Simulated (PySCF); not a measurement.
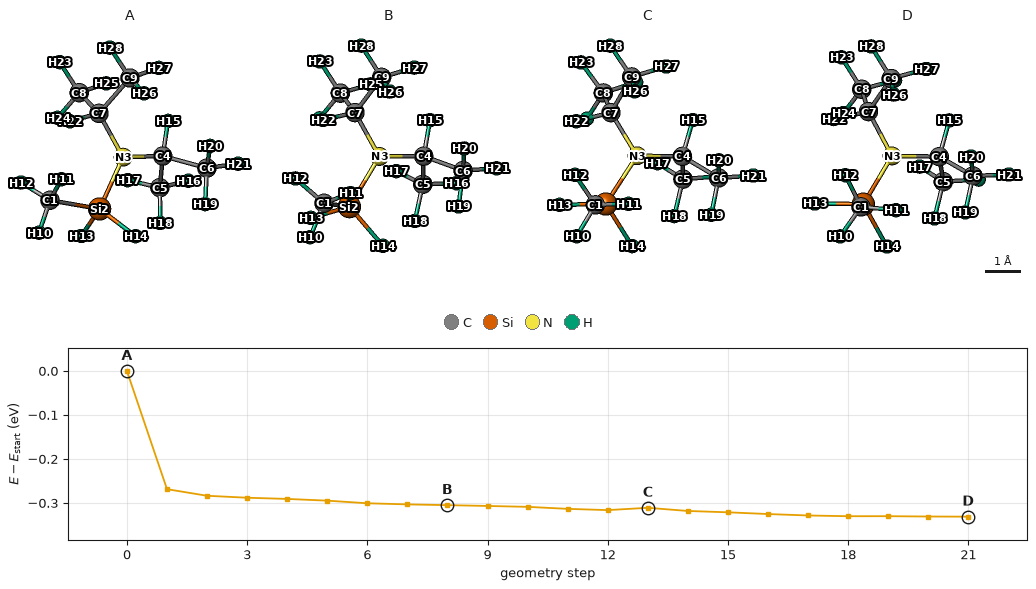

Frames of a relaxation of C$_{7}$H$_{19}$NSi, marked on the history of the run. Style: ball-and-stick. Shown at a tilt.

The start comes from GFN2-xTB. Its atoms were then displaced at random by about 0.01 Å.

Computed with PBE0-D3(BJ)/def2-SVP geometry optimisation, gas phase in PySCF 2.14.0, density-fitted response routines. 

What happens along the run?

Answer. H12 moves most after the best rigid fit: 1.97 Å. By element the largest moves are H 1.97 Å, C 1.14 Å, Si 0.42 Å, N 0.32 Å. Some distances before and after: N3–C4 1.401 → 1.460 Å, C1–H10 1.054 → 1.102 Å, Si2–H13 1.461 → 1.500 Å, C5–H18 1.065 → 1.101 Å. Bond angles that change, for instance: N3–Si2–H13 112.6° → 108.5°, Si2–N3–C7 121.2° → 117.8°, N3–C4–H15 109.9° → 106.7°. Among other motions, groups turn about Si2–N3 by about 65°. The energy falls by 0.331 eV in 21 geometry steps. From step 0 to 8: H atoms move most (1.00 Å), energy −0.305 eV. From step 8 to 13: H12 moves most (0.75 Å), energy −0.006 eV. From step 13 to 21: H12 moves most (0.33 Å), energy −0.020 eV.

Time and hardware: the PBE0-D3(BJ)/def2-SVP geometry optimisation behind this (28 atoms in its input) took 21 min on one thread of Arm Neoverse N1, with a peak memory of 1 GiB. The host was shared with other jobs, which can slow a run.
